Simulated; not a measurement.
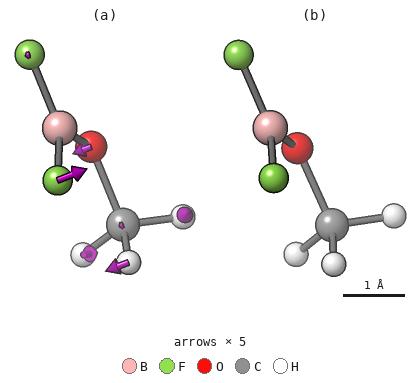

The structure of CH3BF2O before (left) and after (right) a relaxation, at one scale. The purple arrows give the displacements, 5 times their true length.

Style: ball-and-stick. Shown from a free direction.

It is one of the separated products of a reaction.

Computed with an electronic-structure code, RKS PBE0-D4/def2-TZVP. Set-up: force threshold 0.005 eV/Å; at most 200 steps.

Summarise the run.

After 11 accepted moves (13 points after the start) the energy has fallen by 0.01 kcal/mol. The largest force component goes from 0.047 to 0.0049 eV/Å. The line search rejected the trial steps at points 1, 8 of the run, counted from 0. The largest move after the best rigid fit is that of an F atom, 0.11 Å. By element the largest moves are F 0.11 Å, H 0.09 Å, O 0.07 Å, C 0.02 Å, B 0.01 Å.

The PBE0-D4/def2-TZVP relaxation behind this (8 atoms in its input) took 51 s of wall time on 4 threads of Intel Xeon at 2.5 GHz. The host was shared with other jobs. The program was a development build.
